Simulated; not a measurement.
# Counting the atoms in a cell of BiRh

BiRh in the cubic space group Fm3̄m, a = 5.464 Å. Cell and atoms were relaxed with LDA.

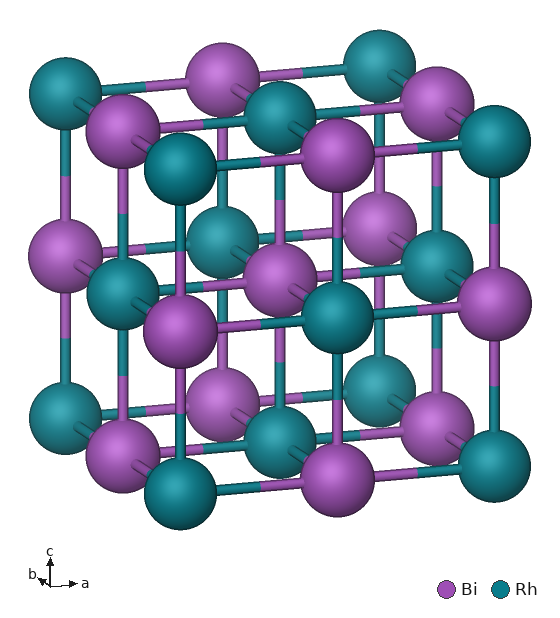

An atom on a face belongs half to this cell, one on an edge a quarter and one at a corner an eighth, since the neighbouring cells share it. That gives:

| element | place | drawn | share of each | atoms |
| --- | --- | --- | --- | --- |
| Bi | on an edge | 12 | 1/4 | 3 |
| Bi | inside | 1 | 1 | 1 |
| Rh | at a corner | 8 | 1/8 | 1 |
| Rh | on a face | 6 | 1/2 | 3 |

So the cell holds 4 Bi and 4 Rh, which is four formula units of BiRh.

Its volume is 163.17 Å³ and the atoms in it weigh 1247.54 u, so the density is 1247.54 × 1.6605 / 163.17 = 12.70 g/cm³.

The structure was constructed for the calculation and doesn't come from an experiment.

Cost of the run (cell relaxation, LDA, BiRh, 2 atoms, k-mesh 14×14×14, cutoff 420 eV): 6.2 s of wall time on 2 threads of Arm Neoverse V1, shared host.
